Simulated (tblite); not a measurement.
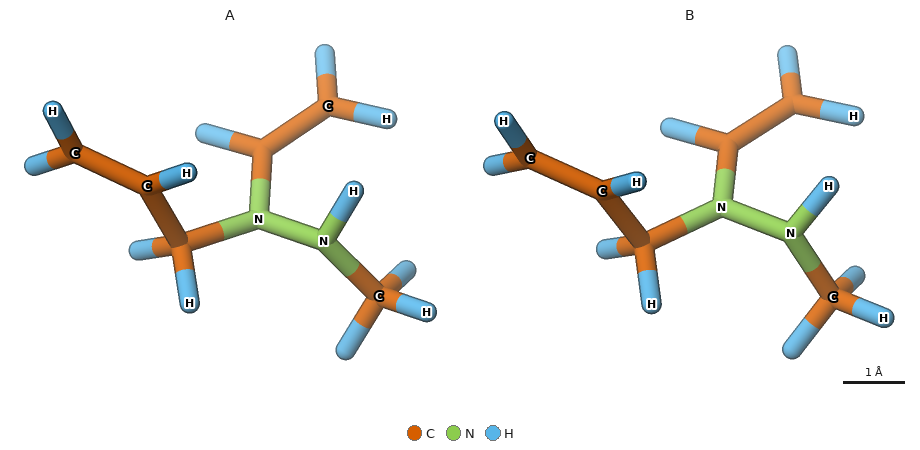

Two geometries of C6H12N2, drawn at one scale. One is the start of a relaxation, the other its converged end. The picture is a stick view, seen at a tilt.

Level of theory: GFN2-xTB geometry optimisation, gas phase (tblite). 

### Which geometry has the lower energy?

Structure A is the relaxed one. An N atom moves most after the best rigid fit: 0.27 Å. Largest moves by element: N 0.27 Å, H 0.27 Å, C 0.16 Å. Near-neighbour distances that change, for instance: C–N 1.481 → 1.452 Å, N–N 1.423 → 1.407 Å, C–H 1.104 → 1.089 Å, C–H 1.090 → 1.077 Å. Bond angles that change, for instance: N–C–H 111.5° → 106.5°, N–C–C 131.2° → 127.0°, C–N–C 122.9° → 118.7°. The energy falls by 3.65 kcal/mol in 74 geometry steps. Cost: 0.41 s on 1 thread of Arm Neoverse V2 (shared host).
